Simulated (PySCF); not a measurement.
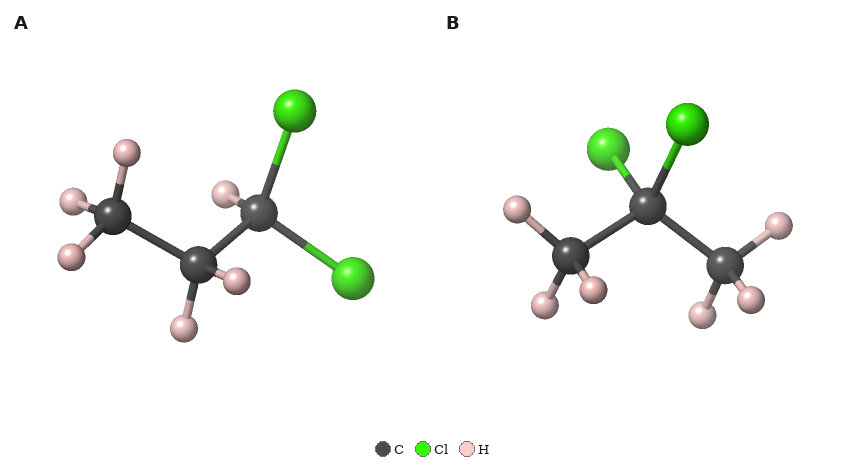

2 stationary structures of one formula. Geometries: PBE0-D3(BJ)/def2-SVP. Electronic energies: PBE0-D3(BJ)/def2-SVP (PySCF 2.14.0), without zero-point energy. No frequency run is at hand to confirm each as a minimum. Each is one conformer, not always the lowest.

Are they conformers, stereoisomers or constitutional isomers?

Answer. They are constitutional isomers of C3H6Cl2: A `CCC(Cl)Cl`, B `CC(C)(Cl)Cl`.

Which structure is the most stable?

Answer. B is lowest; A lies 3.4 kcal/mol above it.

Of two timed runs behind this (PBE0-D3(BJ)/def2-SVP geometry optimisation; inputs of 11 atoms), the shorter took 19 s of wall time and the longer 42 s, on one thread (processor not recorded).
